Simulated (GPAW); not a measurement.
GeS (puckered monolayer (GeS type)), treated twice.

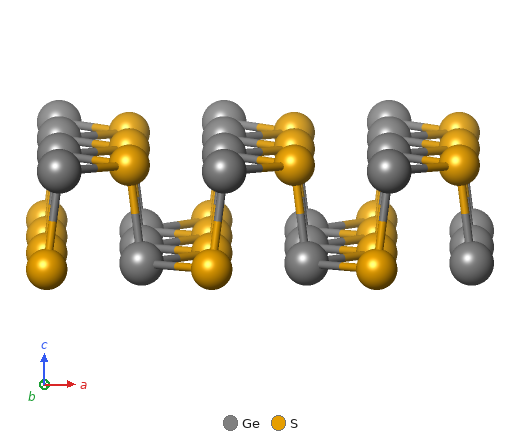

The structure (germanium grey, sulfur orange). 3×3×1 cells are drawn. Some periodic images of atoms are drawn too.

The cell holds 4 atoms: 2 Ge and 2 S. Cell: a = 3.931 Å, b = 3.720 Å, c = 13.200 Å, α = 90.0°, β = 90.0°, γ = 90.0°. Vacuum lies along c.

```xyz
4
Lattice="3.9311 0.0000 0.0000 0.0000 3.7195 0.0000 0.0000 0.0000 13.2000" Properties=species:S:1:pos:R:3
Ge    0.3450    0.0000    7.8002
S     2.0135    1.8598    7.7490
Ge    2.3105    1.8598    5.3998
S     0.0480    0.0000    5.4510
```

The structure was relaxed with LDA. The runs that relaxed it are not among those shown.

The first (GPAW, one-shot HSE06 on LDA, PAW, 8×8×1 mesh, static) moved the gap on the mesh from 1.19 eV to 1.85 eV.

**Question.** What gap does the second give (GPAW, G0W0 on LDA, extrapolated in the cutoff, PAW, 8×8×1 mesh, screening to 80 eV, full frequency, Hilbert transform)?

2.03 eV, that is +0.18 eV from the first. The hybrid holds a fixed share of exchange, while G0W0 computes the screening of this system.

These stock PAW sets were not made for GW; the filled d or f shell of Ge lies in the frozen core, which bears on start and correction.

In the G0W0, extrapolated in the cutoff run levels were corrected at 3 k points alone, so a gap called «on the mesh» is the least over those, and an edge elsewhere would be missed.

Measured cost of this study's runs, whether or not they are used above (GPAW, GeS, 4 atoms, cutoff 450 eV), all on 16 MPI ranks of AMD EPYC 7R43 (Zen 3), shared host:

| run | level | k-mesh | bands | screening cutoff | frequencies | wall time |
| --- | --- | --- | --- | --- | --- | --- |
| SCF | LDA | 8×10×1 | – | – | – | 8.4 s |
| states at fixed density | LDA | 8×8×1 | 323 | – | – | 97 s |
| hybrid levels | HSE06 on LDA | 8×8×1 | – | – | – | 6.2 s |
| G0W0 | LDA | 8×8×1 | – | 80 eV | full frequency | 9.5 min |

Each time is that of one step. Some steps read the files of earlier runs, which need not all be listed here.

[Paths, hosts, dates, memory and timing lines, banners, echoed tables and standing remarks are left out of the program output.]

[Logs are printed without paths, hosts, clocks, repeated set-up lines and the standing remarks that a program may print on its own settings, such as how far it seeks lower states.]

[Runs of the session that timed out or met a known fault of the program may be left out.]

[Hosts, paths, dates, database ids (printed as entryN), source tags and the programs' standing remarks are cut or masked in the printed files.]
